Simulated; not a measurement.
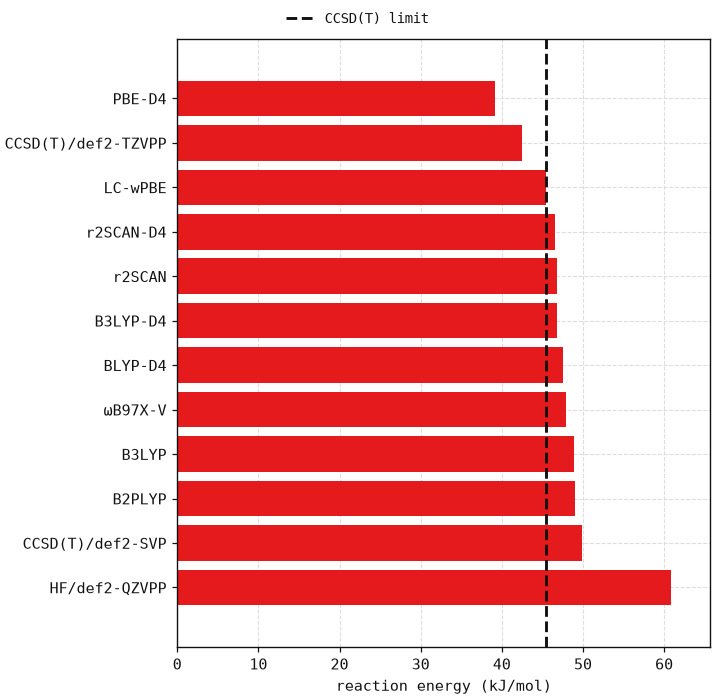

Electronic reaction energy of C₂H₈OSn (CC[O][SnH3]) + CH₅BFN (CNBF) → CH₇BFNSn (FBN[CH2][SnH3]) + C₂H₆O (CCO) (SMILES in brackets) at several levels (functionals in def2-TZVPP unless a basis is named), isolated molecules at PBE0-D4 triple-zeta geometries, minima by their frequencies, no zero-point or thermal terms. The line is frozen-core CCSD(T) at the basis limit (MP2 extrapolated from triple and quadruple zeta, plus CCSD(T) less MP2 in a smaller set). B2PLYP holds a correlation term that converges slowly with the basis, so part of the distance to the limit is basis error. No dispersion term is added to LC-wPBE, r2SCAN, B3LYP and B2PLYP. The distance of CCSD(T)/def2-TZVPP and CCSD(T)/def2-SVP to the limit includes basis error. Core potentials past Kr.

Which level comes closest to the line (CCSD(T) limit), and which misses most?

Answer. Closest LC-wPBE (45.5 kJ/mol), against 45.4 kJ/mol; farthest HF/def2-QZVPP (60.8 kJ/mol).

What range do the values span, the line included?

Answer. From 39.2 kJ/mol (PBE-D4) to 60.8 kJ/mol (HF/def2-QZVPP).

Known limits of this run: outer-core shells are correlated without core-valence functions, which makes the correlated values less sure; spin-orbit coupling is left out, and with Sn it can shift these values; one conformer of each flexible molecule.
